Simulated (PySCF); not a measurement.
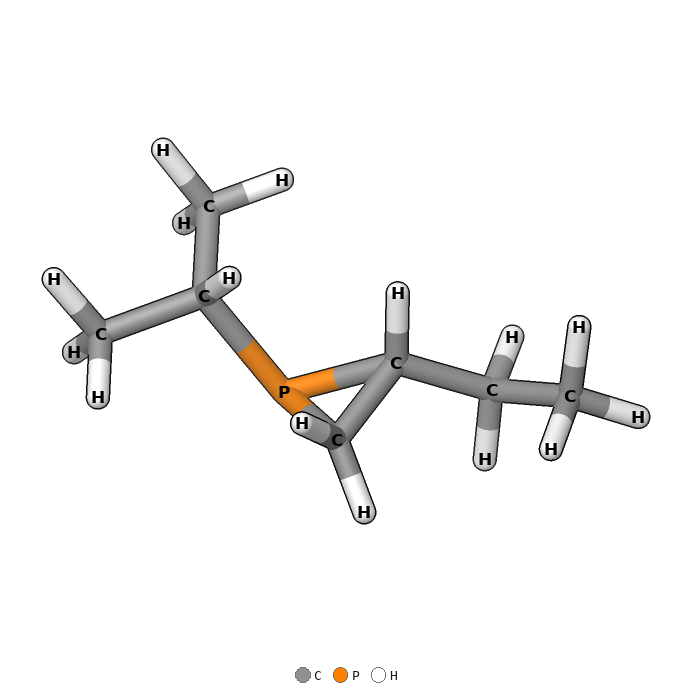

Computed geometry: GFN2-xTB optimisation. No frequency run is at hand to confirm it as a minimum. Level of theory: PBE0/pcSseg-1, gas phase (PySCF 2.14.0).

Computed properties:

The species is C₇H₁₅P (`CC[C@@H]1CP1C(C)C`).
- dipole moment: 1.29 D
- HOMO energy (Kohn–Sham orbital): −6.93 eV
- LUMO energy (Kohn–Sham orbital): 0.81 eV
- HOMO–LUMO gap: 7.74 eV

The geometry is semi-empirical. Around P such bond lengths and angles can be off by a tenth of an ångström or more and by several degrees, and values that hang on the shape move with them.

Time and hardware: the PBE0/pcSseg-1 NMR shielding run behind this (23 atoms in its input) needed 48 s of wall time on one thread (processor not recorded).
